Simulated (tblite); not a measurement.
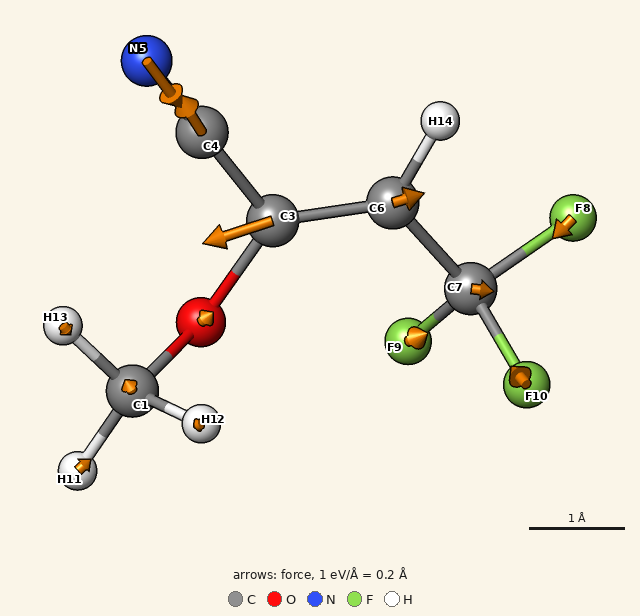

Starting geometry of C$_{5}$H$_{4}$F$_{3}$NO with the computed forces as orange arrows. The picture is a ball-and-stick view, seen at a tilt.

Method: tblite, GFN2-xTB geometry optimisation, gas phase. 

### What follows when this structure is relaxed?

It isn't relaxed: the largest force vector, on a C atom, is 3.95 eV/Å. The final displacements have little in common with the starting forces (cosine between the two patterns 0.12). The atom that moves furthest after the best rigid fit is an H atom (0.94 Å). By element the largest moves are H 0.94 Å, O 0.69 Å, F 0.33 Å, N 0.29 Å, C 0.29 Å. Some distances before and after: C–O 1.404 → 1.337 Å, C–F 1.408 → 1.344 Å, C–F 1.391 → 1.340 Å, C–C 1.301 → 1.347 Å. Among the angles between lasting bonds that change: O–C–H 111.5° → 105.5°, O–C–C 114.8° → 120.1°, C–O–C 113.7° → 117.9°. Among other motions, groups turn about C–O by about 50°, C–C by about 30°. The energy falls by 13.9 kcal/mol in 89 geometry steps. The run took 0.43 s on 1 thread of Arm Neoverse V2 (shared host).
